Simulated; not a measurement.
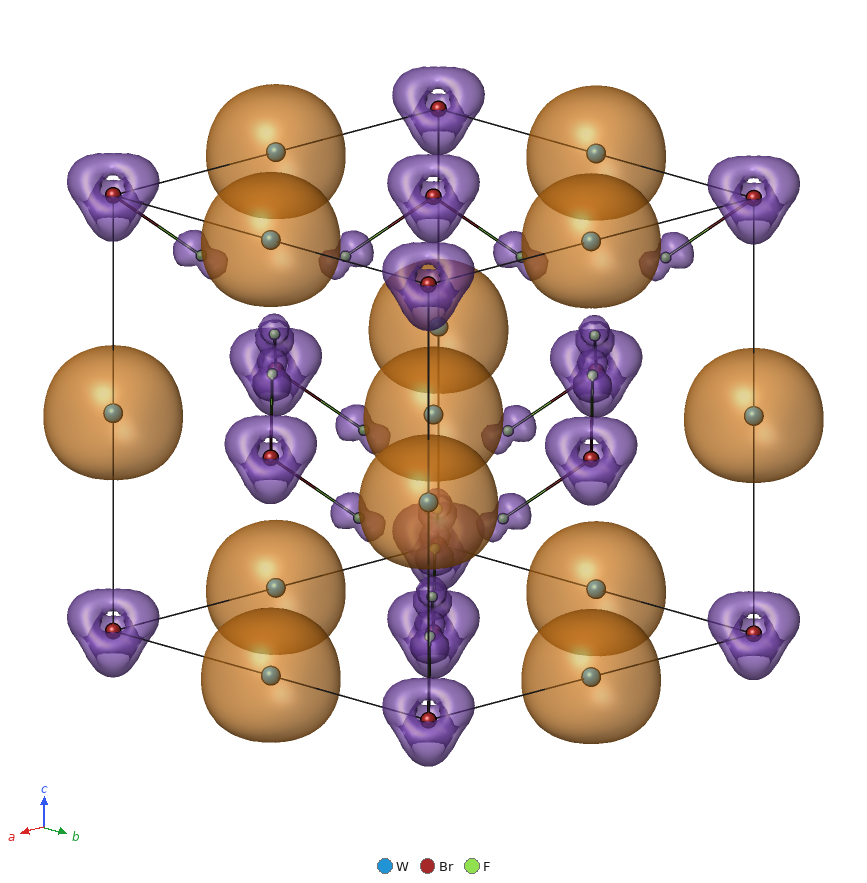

Figure 1: WBrF4. Isosurfaces of the magnetisation density (up minus down) at +0.15 (orange) and −0.15 e/Å³ (purple), seen at an oblique angle. Sticks mark near contacts.

Space group F-43m; a structure generated by program, which may or may not match a known phase; spin-polarised.

These are results of an electronic-structure code, DFT PBE, scalar-relativistic, plane waves, PAW, not measurements.

```xyz
24
Lattice="8.5651 0.0000 0.0000 0.0000 0.0000 -8.5651 0.0000 8.5651 0.0000" Properties=species:S:1:pos:R:3 pbc="T T T"
W     0.0000    0.0000   -4.2826
W     4.2826    4.2826   -4.2826
W     4.2826    0.0000    0.0000
W     0.0000    4.2826    0.0000
Br    4.2826    0.0000   -4.2826
Br    0.0000    4.2826   -4.2826
Br    0.0000    0.0000    0.0000
Br    4.2826    4.2826    0.0000
F     5.4601    1.1775   -5.4601
F     1.1775    5.4601   -5.4601
F     1.1775    1.1775   -1.1775
F     5.4601    5.4601   -1.1775
F     5.4601    3.1050   -7.3876
F     1.1775    7.3876   -7.3876
F     1.1775    3.1050   -3.1050
F     5.4601    7.3876   -3.1050
F     7.3876    1.1775   -7.3876
F     3.1050    5.4601   -7.3876
F     3.1050    1.1775   -3.1050
F     7.3876    5.4601   -3.1050
F     7.3876    3.1050   -5.4601
F     3.1050    7.3876   -5.4601
F     3.1050    3.1050   -1.1775
F     7.3876    7.3876   -1.1775
```

> Which atoms carry the moments, and with what signs?

The largest spin moments sit on W: +4.2 μB (×4) in one cell of 24 atoms, with smaller moments on other sites: Br (up to −0.48 μB) and F (up to −0.15 μB): parallel main moments in this solution. The cell of the calculation (6 atoms) carries 3.5 μB of net spin moment.

Run time: the PBE cell relaxation behind this (6 atoms in its input) took 5.7 min of wall time on one thread of AMD EPYC (Zen 3), with a peak memory of 0.6 GiB. Launch command: `dft run input.yaml --threads 1 --pin off --max-ram 2560MiB --backend cpu --events-out ev --progress --plain --runs-dir out`. The host was shared with other jobs. The program was a development build.
